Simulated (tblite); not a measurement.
Geometry relaxation, with input and output: C6H9FOSi (part 1 of 2)

- system: C6H9FOSi
- method: GFN2-xTB geometry optimisation, gas phase (tblite 0.8.0)

It belongs to a series of runs on one base structure; here: constitutional isomer.

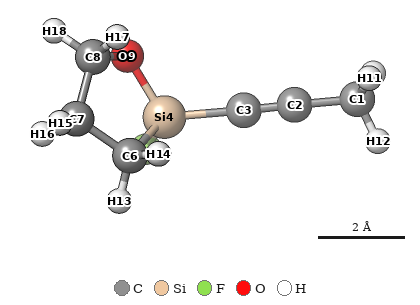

**Figure 1.** The structure as given in the input (ball-and-stick view, seen at a tilt; atoms are numbered from 1 in the order of the input).

Summary:

```json
{"quantity": "outcome", "value": "converged"}
{"quantity": "total energy", "value": "−762.0151 eV"}
{"quantity": "hardware", "value": "1 CPU thread, shared host"}
{"quantity": "peak memory", "value": "0.18 GiB"}
```

Input file:
```
{"job": {"kind": "relax", "xc": "GFN2-xTB", "basis": "xTB"}, "charge": 0, "multiplicity": 1}
C      4.029900     0.314700    -0.781500
C      2.644800    -0.069400    -0.464000
C      1.533800    -0.405700    -0.185000
Si    -0.215400    -0.901700     0.209900
F     -0.244700    -2.258800     1.086400
C     -1.223600     0.408200     1.118100
C     -2.575900     0.280300     0.408400
C     -2.284800    -0.097200    -1.048300
O     -1.235900    -1.089500    -1.100900
H      4.510400    -0.456300    -1.373500
H      4.030800     1.247700    -1.355300
H      4.605400     0.467200     0.131200
H     -1.305400     0.237200     2.206900
H     -0.787600     1.400500     0.941200
H     -3.174100     1.201800     0.491600
H     -3.156100    -0.528700     0.896700
H     -1.973800     0.779000    -1.627400
H     -3.186600    -0.523000    -1.528700
```

The first line tells a small driver script what to run in tblite; the rest is the geometry in Å.

Command:
```bash
OMP_NUM_THREADS=1 python <driver script> task.json out
```

What the program printed:
```
step      E/eV     max force
  0    -761.87848    2.105
  1    -761.85825    4.267
  2    -761.95422    0.416
  3    -761.96651    0.289
  4    -761.98036    0.360
  5    -761.98568    0.210
  6    -761.99275    0.207
  7    -761.99965    0.310
  8    -762.00504    0.272
  9    -762.00751    0.112
 10    -762.00882    0.092
 11    -762.00993    0.117
 12    -762.01092    0.098
 13    -762.01155    0.052
 14    -762.01196    0.058
 15    -762.01231    0.073
 16    -762.01269    0.065
 17    -762.01302    0.039
 18    -762.01324    0.049
 19    -762.01340    0.044
 20    -762.01356    0.031
 21    -762.01368    0.026
 22    -762.01377    0.020
 23    -762.01381    0.018
 24    -762.01385    0.016
 25    -762.01391    0.023
 26    -762.01399    0.023
 27    -762.01408    0.024
 28    -762.01418    0.023
 29    -762.01428    0.025
 30    -762.01437    0.024
 31    -762.01445    0.020
 32    -762.01452    0.018
 33    -762.01457    0.018
 34    -762.01460    0.018
 35    -762.01463    0.017
 36    -762.01468    0.018
 37    -762.01473    0.017
 38    -762.01478    0.014
 39    -762.01481    0.015
 40    -762.01484    0.014
 41    -762.01487    0.013
 42    -762.01490    0.011
 43    -762.01492    0.013
 44    -762.01494    0.013
 45    -762.01496    0.015
 46    -762.01499    0.016
 47    -762.01502    0.011
 48    -762.01504    0.012
 49    -762.01505    0.012
 50    -762.01506    0.012
 51    -762.01508    0.010
 52    -762.01510    0.009
```

Trajectory as extended XYZ (Å, eV, eV/Å), 27 of the 53 frames kept, from step=0 to step=52:
```
18
Properties=species:S:1:pos:R:3:forces:R:3 step=0 energy=-761.87848
C     4.0299    0.3147   -0.7815   -0.7630   0.1330   0.1190
C     2.6448   -0.0694   -0.4640    2.0060   0.4820  -0.4190
C     1.5338   -0.4057   -0.1850   -1.5970  -0.5330   0.2420
Si   -0.2154   -0.9017    0.2099    0.0500  -0.1480  -0.7050
F    -0.2447   -2.2588    1.0864    0.1130  -0.1100  -0.1550
C    -1.2236    0.4082    1.1181    0.0440   0.1430   0.2500
C    -2.5759    0.2803    0.4084   -0.2500  -0.0180   0.4130
C    -2.2848   -0.0972   -1.0483   -0.1590  -0.5970  -0.1170
O    -1.2359   -1.0895   -1.1009   -0.0340   0.9450   1.0240
H     4.5104   -0.4563   -1.3735   -0.0390  -0.1450  -0.0550
H     4.0308    1.2477   -1.3553   -0.0560  -0.1570   0.1040
H     4.6054    0.4672    0.1312   -0.1170  -0.0350   0.0240
H    -1.3054    0.2372    2.2069    0.0050   0.2380  -0.5760
H    -0.7876    1.4005    0.9412   -0.2240  -0.1830   0.2130
H    -3.1741    1.2018    0.4916    0.1860  -0.2670  -0.2160
H    -3.1561   -0.5287    0.8967    0.2840   0.2900  -0.3420
H    -1.9738    0.7790   -1.6274    0.1020  -0.0720   0.0740
H    -3.1866   -0.5230   -1.5287    0.4480   0.0350   0.1230
18
Properties=species:S:1:pos:R:3:forces:R:3 step=2 energy=-761.95422
C     4.0182    0.3180   -0.7799    0.0250  -0.1000   0.0060
C     2.6567   -0.0686   -0.4652   -0.3240  -0.1600   0.1160
C     1.5281   -0.4089   -0.1876    0.2150   0.0000  -0.2270
Si   -0.2163   -0.9053    0.1960    0.1880   0.0630   0.0840
F    -0.2418   -2.2613    1.0821    0.1060  -0.0510  -0.2250
C    -1.2228    0.4106    1.1221   -0.0060  -0.0990  -0.2400
C    -2.5802    0.2801    0.4168    0.1690   0.0480  -0.0650
C    -2.2876   -0.1087   -1.0492    0.0570   0.2240   0.3000
O    -1.2372   -1.0679   -1.0778   -0.0840   0.3020   0.2740
H     4.5090   -0.4590   -1.3742   -0.1520   0.0480   0.0760
H     4.0295    1.2446   -1.3531   -0.0780   0.0080   0.0110
H     4.6024    0.4664    0.1315   -0.1450  -0.0240  -0.0200
H    -1.3053    0.2428    2.1943   -0.0120   0.1280  -0.0940
H    -0.7929    1.3967    0.9464   -0.1200   0.0320   0.1430
H    -3.1701    1.1960    0.4864    0.0200  -0.0300  -0.1500
H    -3.1500   -0.5227    0.8891    0.0330  -0.0270  -0.0770
H    -1.9717    0.7766   -1.6252    0.0050  -0.1710   0.1370
H    -3.1768   -0.5232   -1.5264    0.1020  -0.1890  -0.0480
18
Properties=species:S:1:pos:R:3:forces:R:3 step=4 energy=-761.98036
C     4.0141    0.3151   -0.7790   -0.0890   0.0190   0.0150
C     2.6536   -0.0738   -0.4621    0.3450   0.0640  -0.0820
C     1.5287   -0.4129   -0.1987   -0.3100  -0.1520  -0.0580
Si   -0.2067   -0.9023    0.1980    0.0490   0.0750   0.1340
F    -0.2347   -2.2654    1.0681    0.1150  -0.0980  -0.1690
C    -1.2214    0.4075    1.1133    0.0550   0.0900   0.0730
C    -2.5750    0.2825    0.4165   -0.0730   0.0200   0.0370
C    -2.2882   -0.1016   -1.0358   -0.0550  -0.0050  -0.0290
O    -1.2400   -1.0487   -1.0585    0.1020  -0.0790  -0.0140
H     4.5008   -0.4585   -1.3711   -0.0630  -0.0620  -0.0110
H     4.0244    1.2434   -1.3514   -0.0870  -0.0200   0.0230
H     4.5937    0.4648    0.1314   -0.0760  -0.0150   0.0550
H    -1.3061    0.2511    2.1854   -0.0200   0.0410  -0.0050
H    -0.8007    1.3981    0.9552   -0.0390   0.0960   0.0360
H    -3.1680    1.1935    0.4769   -0.0130   0.0690  -0.0600
H    -3.1462   -0.5225    0.8828    0.0200  -0.0320  -0.0200
H    -1.9704    0.7690   -1.6178    0.0220   0.0870   0.0250
H    -3.1668   -0.5330   -1.5270    0.1200  -0.0960   0.0500
18
Properties=species:S:1:pos:R:3:forces:R:3 step=6 energy=-761.99275
C     4.0087    0.3141   -0.7779    0.0290   0.0000  -0.0030
C     2.6558   -0.0783   -0.4613   -0.1280  -0.0400  -0.0060
C     1.5256   -0.4204   -0.2136    0.1010  -0.0060  -0.0840
Si   -0.1997   -0.8963    0.2068   -0.0940   0.0100   0.0190
F    -0.2223   -2.2749    1.0481    0.1050  -0.1070  -0.0960
C    -1.2187    0.4119    1.1122   -0.0700   0.1450   0.1210
C    -2.5753    0.2855    0.4186   -0.0360   0.0120   0.0070
C    -2.2891   -0.0983   -1.0292    0.1380  -0.1080  -0.1100
O    -1.2354   -1.0407   -1.0465    0.0950  -0.1120  -0.0840
H     4.4914   -0.4619   -1.3697   -0.0120  -0.0440  -0.0190
H     4.0154    1.2418   -1.3491   -0.0650   0.0090   0.0010
H     4.5833    0.4629    0.1349   -0.0240  -0.0060   0.0560
H    -1.3079    0.2590    2.1807   -0.0250  -0.0020   0.1380
H    -0.8080    1.4059    0.9630    0.0210   0.1340  -0.0220
H    -3.1677    1.1966    0.4673   -0.0320   0.0710   0.0160
H    -3.1427   -0.5244    0.8779   -0.0150  -0.0140   0.0470
H    -1.9684    0.7698   -1.6114   -0.0050   0.1170  -0.0100
H    -3.1536   -0.5460   -1.5246    0.0170  -0.0580   0.0290
18
Properties=species:S:1:pos:R:3:forces:R:3 step=8 energy=-762.00504
C     4.0044    0.3123   -0.7767    0.0380  -0.0330  -0.0050
C     2.6551   -0.0842   -0.4626   -0.2660  -0.0570   0.0070
C     1.5224   -0.4312   -0.2344    0.1500   0.0570  -0.0030
Si   -0.1971   -0.8886    0.2191   -0.0830  -0.0480  -0.0650
F    -0.2006   -2.2929    1.0185    0.0730  -0.0310  -0.0390
C    -1.2207    0.4263    1.1188   -0.0920   0.0420   0.0570
C    -2.5774    0.2896    0.4200    0.0490  -0.0040  -0.0580
C    -2.2804   -0.1006   -1.0286    0.1340  -0.0590  -0.0360
O    -1.2238   -1.0401   -1.0402    0.0190   0.0220  -0.0460
H     4.4802   -0.4684   -1.3691    0.0460   0.0170  -0.0010
H     4.0007    1.2407   -1.3465   -0.0080   0.0010  -0.0020
H     4.5699    0.4603    0.1425    0.0150  -0.0040  -0.0030
H    -1.3120    0.2679    2.1863   -0.0310   0.0270   0.1460
H    -0.8146    1.4243    0.9702    0.0130   0.0500  -0.0170
H    -3.1698    1.2046    0.4577   -0.0120  -0.0490   0.0350
H    -3.1402   -0.5272    0.8762   -0.0110   0.0780   0.0530
H    -1.9668    0.7780   -1.6049   -0.0220  -0.0240  -0.0160
H    -3.1377   -0.5646   -1.5200   -0.0120   0.0140  -0.0080
18
Properties=species:S:1:pos:R:3:forces:R:3 step=10 energy=-762.00882
C     4.0034    0.3104   -0.7764   -0.0380  -0.0190   0.0010
C     2.6509   -0.0858   -0.4651    0.0140   0.0120  -0.0350
C     1.5204   -0.4336   -0.2378   -0.0740   0.0070   0.0550
Si   -0.2000   -0.8881    0.2205   -0.0010  -0.0010   0.0030
F    -0.1909   -2.2994    1.0085    0.0500  -0.0060  -0.0310
C    -1.2245    0.4324    1.1246    0.0190  -0.0390   0.0160
C    -2.5764    0.2904    0.4179    0.0340  -0.0040  -0.0070
C    -2.2732   -0.1039   -1.0311   -0.0250   0.0200   0.0200
O    -1.2187   -1.0410   -1.0429    0.0110   0.0390  -0.0240
H     4.4799   -0.4696   -1.3693    0.0420   0.0250   0.0070
H     3.9963    1.2401   -1.3457    0.0100  -0.0230   0.0100
H     4.5671    0.4593    0.1445   -0.0010  -0.0110  -0.0260
H    -1.3149    0.2718    2.1952   -0.0340   0.0610   0.0240
H    -0.8157    1.4315    0.9710   -0.0220  -0.0380   0.0170
H    -3.1712    1.2045    0.4571   -0.0020  -0.0600  -0.0060
H    -3.1402   -0.5240    0.8787   -0.0010   0.0700   0.0200
H    -1.9673    0.7797   -1.6046    0.0020  -0.0580  -0.0290
H    -3.1336   -0.5684   -1.5189    0.0150   0.0260  -0.0140
18
Properties=species:S:1:pos:R:3:forces:R:3 step=12 energy=-762.01092
C     4.0008    0.3081   -0.7764   -0.0270   0.0020  -0.0080
C     2.6465   -0.0867   -0.4683    0.0930   0.0140  -0.0290
C     1.5171   -0.4331   -0.2357   -0.0730   0.0120   0.0450
Si   -0.2023   -0.8884    0.2210    0.0270   0.0140   0.0460
F    -0.1822   -2.3032    1.0014    0.0290  -0.0130  -0.0210
C    -1.2255    0.4326    1.1290    0.0440  -0.0360   0.0020
C    -2.5734    0.2905    0.4165   -0.0150   0.0010   0.0420
C    -2.2708   -0.1048   -1.0313   -0.0560   0.0240   0.0110
O    -1.2153   -1.0384   -1.0460    0.0180   0.0050  -0.0020
H     4.4833   -0.4682   -1.3690    0.0160   0.0050   0.0020
H     3.9950    1.2381   -1.3447    0.0050  -0.0120   0.0020
H     4.5658    0.4579    0.1435   -0.0220  -0.0150  -0.0090
H    -1.3190    0.2782    2.2018   -0.0290   0.0440  -0.0390
H    -0.8176    1.4321    0.9725   -0.0080  -0.0510   0.0190
H    -3.1721    1.2001    0.4565   -0.0030   0.0160  -0.0250
H    -3.1404   -0.5172    0.8817   -0.0120  -0.0120   0.0120
H    -1.9674    0.7765   -1.6070    0.0160  -0.0030  -0.0390
H    -3.1310   -0.5681   -1.5195   -0.0030   0.0050  -0.0080
18
Properties=species:S:1:pos:R:3:forces:R:3 step=14 energy=-762.01196
C     3.9984    0.3066   -0.7769    0.0200   0.0040  -0.0150
C     2.6450   -0.0881   -0.4707    0.0020  -0.0150  -0.0010
C     1.5149   -0.4314   -0.2340    0.0320   0.0430   0.0210
Si   -0.2021   -0.8879    0.2237    0.0080  -0.0090   0.0130
F    -0.1745   -2.3071    0.9946    0.0170  -0.0220  -0.0050
C    -1.2246    0.4314    1.1312   -0.0200  -0.0030  -0.0030
C    -2.5723    0.2908    0.4178   -0.0300   0.0000   0.0090
C    -2.2711   -0.1040   -1.0303    0.0060  -0.0010  -0.0100
O    -1.2124   -1.0352   -1.0462    0.0030   0.0010   0.0210
H     4.4852   -0.4674   -1.3686    0.0040  -0.0090  -0.0080
H     3.9937    1.2366   -1.3440    0.0010   0.0100  -0.0120
H     4.5629    0.4562    0.1429   -0.0200  -0.0100   0.0110
H    -1.3232    0.2849    2.2036   -0.0190   0.0060  -0.0050
H    -0.8193    1.4307    0.9750    0.0260  -0.0170  -0.0030
H    -3.1726    1.1990    0.4542    0.0050   0.0440  -0.0080
H    -3.1411   -0.5144    0.8838   -0.0160  -0.0380   0.0110
H    -1.9666    0.7745   -1.6098    0.0010   0.0170  -0.0170
H    -3.1291   -0.5690   -1.5202   -0.0190  -0.0030   0.0030
18
Properties=species:S:1:pos:R:3:forces:R:3 step=16 energy=-762.01269
C     3.9981    0.3060   -0.7784    0.0290  -0.0020  -0.0100
C     2.6456   -0.0897   -0.4727   -0.0390  -0.0150   0.0070
C     1.5147   -0.4270   -0.2307    0.0500   0.0390   0.0130
Si   -0.2010   -0.8880    0.2268   -0.0080  -0.0120  -0.0110
F    -0.1681   -2.3113    0.9897    0.0120  -0.0170  -0.0010
C    -1.2255    0.4301    1.1324   -0.0500   0.0130  -0.0020
C    -2.5740    0.2910    0.4191   -0.0120   0.0010  -0.0350
C    -2.2714   -0.1033   -1.0303    0.0260  -0.0090  -0.0040
O    -1.2103   -1.0332   -1.0449   -0.0170   0.0050   0.0240
H     4.4870   -0.4675   -1.3689    0.0040  -0.0090  -0.0130
H     3.9931    1.2363   -1.3445    0.0050   0.0120  -0.0140
H     4.5595    0.4542    0.1433   -0.0050  -0.0010   0.0130
H    -1.3275    0.2897    2.2044   -0.0130  -0.0190   0.0270
H    -0.8183    1.4281    0.9762    0.0300   0.0040  -0.0210
H    -3.1725    1.2015    0.4520    0.0120   0.0110   0.0100
H    -3.1428   -0.5153    0.8859   -0.0050   0.0020  -0.0140
H    -1.9661    0.7742   -1.6130   -0.0180  -0.0020   0.0190
H    -3.1292   -0.5696   -1.5204   -0.0020  -0.0010   0.0110
18
Properties=species:S:1:pos:R:3:forces:R:3 step=18 energy=-762.01324
C     3.9994    0.3054   -0.7802    0.0030  -0.0040   0.0000
C     2.6464   -0.0909   -0.4746    0.0010   0.0070  -0.0010
C     1.5152   -0.4212   -0.2256   -0.0070   0.0100   0.0150
Si   -0.2008   -0.8889    0.2288   -0.0050   0.0060   0.0050
F    -0.1627   -2.3152    0.9868    0.0080  -0.0020  -0.0080
C    -1.2286    0.4294    1.1336   -0.0070   0.0030   0.0030
C    -2.5763    0.2912    0.4184    0.0110   0.0090  -0.0180
C    -2.2710   -0.1033   -1.0309   -0.0030  -0.0030   0.0100
O    -1.2097   -1.0322   -1.0433   -0.0130  -0.0080   0.0120
H     4.4893   -0.4679   -1.3702    0.0010  -0.0010  -0.0090
H     3.9936    1.2367   -1.3459    0.0110  -0.0040  -0.0030
H     4.5570    0.4527    0.1441    0.0070   0.0040  -0.0010
H    -1.3319    0.2921    2.2064   -0.0110  -0.0210   0.0060
H    -0.8155    1.4253    0.9755    0.0030  -0.0040  -0.0170
H    -3.1718    1.2040    0.4513    0.0050  -0.0120   0.0070
H    -3.1447   -0.5157    0.8868   -0.0020   0.0310  -0.0380
H    -1.9668    0.7740   -1.6149   -0.0150  -0.0070   0.0300
H    -3.1300   -0.5693   -1.5199    0.0140  -0.0070   0.0070
18
Properties=species:S:1:pos:R:3:forces:R:3 step=20 energy=-762.01356
C     4.0004    0.3050   -0.7812   -0.0130  -0.0020   0.0030
C     2.6466   -0.0911   -0.4757    0.0190   0.0160  -0.0030
C     1.5154   -0.4172   -0.2219   -0.0280  -0.0020   0.0110
Si   -0.2010   -0.8891    0.2301    0.0050   0.0090   0.0130
F    -0.1594   -2.3173    0.9847    0.0050   0.0070  -0.0120
C    -1.2306    0.4292    1.1345    0.0280  -0.0090   0.0050
C    -2.5767    0.2919    0.4171    0.0110   0.0110   0.0180
C    -2.2709   -0.1036   -1.0306   -0.0120  -0.0010   0.0060
O    -1.2103   -1.0324   -1.0416    0.0020  -0.0180   0.0030
H     4.4906   -0.4682   -1.3715   -0.0030   0.0040  -0.0010
H     3.9947    1.2366   -1.3468    0.0120  -0.0120   0.0030
H     4.5562    0.4522    0.1444    0.0090   0.0020  -0.0120
H    -1.3351    0.2919    2.2078   -0.0090  -0.0080  -0.0170
H    -0.8137    1.4236    0.9740   -0.0130  -0.0080   0.0000
H    -3.1711    1.2048    0.4514   -0.0060   0.0040  -0.0030
H    -3.1460   -0.5139    0.8846   -0.0130   0.0140  -0.0240
H    -1.9682    0.7736   -1.6140    0.0010   0.0080   0.0080
H    -3.1297   -0.5697   -1.5192    0.0040  -0.0130   0.0000
18
Properties=species:S:1:pos:R:3:forces:R:3 step=22 energy=-762.01377
C     4.0004    0.3044   -0.7817   -0.0050   0.0000   0.0010
C     2.6465   -0.0908   -0.4762   -0.0050   0.0100   0.0050
C     1.5151   -0.4144   -0.2193   -0.0010   0.0030   0.0000
Si   -0.2008   -0.8886    0.2318    0.0040  -0.0020  -0.0030
F    -0.1563   -2.3188    0.9818    0.0040   0.0030  -0.0040
C    -1.2308    0.4287    1.1352    0.0090  -0.0060   0.0000
C    -2.5764    0.2932    0.4169   -0.0040   0.0010   0.0120
C    -2.2710   -0.1039   -1.0297    0.0040  -0.0020  -0.0030
O    -1.2106   -1.0331   -1.0396    0.0040  -0.0080   0.0000
H     4.4910   -0.4684   -1.3724   -0.0060   0.0000   0.0040
H     3.9960    1.2358   -1.3473    0.0070  -0.0050   0.0000
H     4.5559    0.4519    0.1440    0.0110  -0.0010  -0.0120
H    -1.3379    0.2914    2.2079   -0.0010  -0.0020  -0.0050
H    -0.8134    1.4224    0.9731   -0.0080   0.0010   0.0110
H    -3.1709    1.2058    0.4510   -0.0020   0.0150  -0.0050
H    -3.1478   -0.5118    0.8815   -0.0190  -0.0040   0.0050
H    -1.9691    0.7738   -1.6124    0.0110   0.0060  -0.0070
H    -3.1287   -0.5713   -1.5185   -0.0030  -0.0080   0.0010
18
Properties=species:S:1:pos:R:3:forces:R:3 step=24 energy=-762.01385
C     4.0001    0.3041   -0.7818    0.0050   0.0020  -0.0010
C     2.6462   -0.0900   -0.4761   -0.0090   0.0070   0.0070
C     1.5148   -0.4132   -0.2184    0.0100   0.0060  -0.0030
Si   -0.2005   -0.8885    0.2323   -0.0020  -0.0040  -0.0090
F    -0.1547   -2.3194    0.9804    0.0040  -0.0040   0.0020
C    -1.2305    0.4282    1.1355   -0.0160   0.0010  -0.0020
C    -2.5765    0.2938    0.4175   -0.0090  -0.0050  -0.0100
C    -2.2709   -0.1040   -1.0296    0.0050   0.0000  -0.0020
O    -1.2104   -1.0337   -1.0388   -0.0040   0.0030  -0.0010
H     4.4907   -0.4685   -1.3725   -0.0080  -0.0060   0.0020
H     3.9968    1.2352   -1.3475    0.0030   0.0030  -0.0050
H     4.5565    0.4517    0.1432    0.0100  -0.0010  -0.0040
H    -1.3390    0.2911    2.2078    0.0040  -0.0050   0.0070
H    -0.8139    1.4220    0.9736   -0.0030   0.0050   0.0120
H    -3.1709    1.2070    0.4505    0.0090   0.0040  -0.0020
H    -3.1496   -0.5112    0.8806   -0.0110   0.0030   0.0090
H    -1.9688    0.7741   -1.6123    0.0070  -0.0080  -0.0030
H    -3.1284   -0.5724   -1.5182    0.0030   0.0010   0.0030
18
Properties=species:S:1:pos:R:3:forces:R:3 step=26 energy=-762.01399
C     4.0000    0.3040   -0.7822    0.0120   0.0060  -0.0030
C     2.6457   -0.0876   -0.4754    0.0100   0.0060   0.0050
C     1.5146   -0.4106   -0.2166    0.0010   0.0020  -0.0050
Si   -0.2002   -0.8888    0.2322   -0.0080   0.0040   0.0030
F    -0.1520   -2.3203    0.9786    0.0030  -0.0050   0.0030
C    -1.2313    0.4272    1.1360   -0.0230   0.0030   0.0010
C    -2.5776    0.2941    0.4175   -0.0030  -0.0040  -0.0180
C    -2.2704   -0.1044   -1.0296   -0.0060   0.0010   0.0040
O    -1.2106   -1.0349   -1.0382   -0.0060   0.0090  -0.0030
H     4.4897   -0.4693   -1.3725   -0.0120  -0.0140  -0.0030
H     3.9989    1.2345   -1.3484   -0.0010   0.0090  -0.0090
H     4.5587    0.4513    0.1414    0.0060  -0.0010   0.0070
H    -1.3404    0.2900    2.2081    0.0050  -0.0080   0.0090
H    -0.8148    1.4216    0.9754   -0.0040  -0.0030   0.0090
H    -3.1699    1.2093    0.4497    0.0140  -0.0110  -0.0040
H    -3.1537   -0.5098    0.8802    0.0050   0.0170   0.0030
H    -1.9675    0.7738   -1.6125    0.0000  -0.0210   0.0030
H    -3.1279   -0.5739   -1.5176    0.0060   0.0100  -0.0030
```

Run time: the GFN2-xTB geometry optimisation behind this (18 atoms in its input) needed 0.4 s (wall time) on one thread of Arm Neoverse V1. The machine was shared with other jobs, which can slow a run.
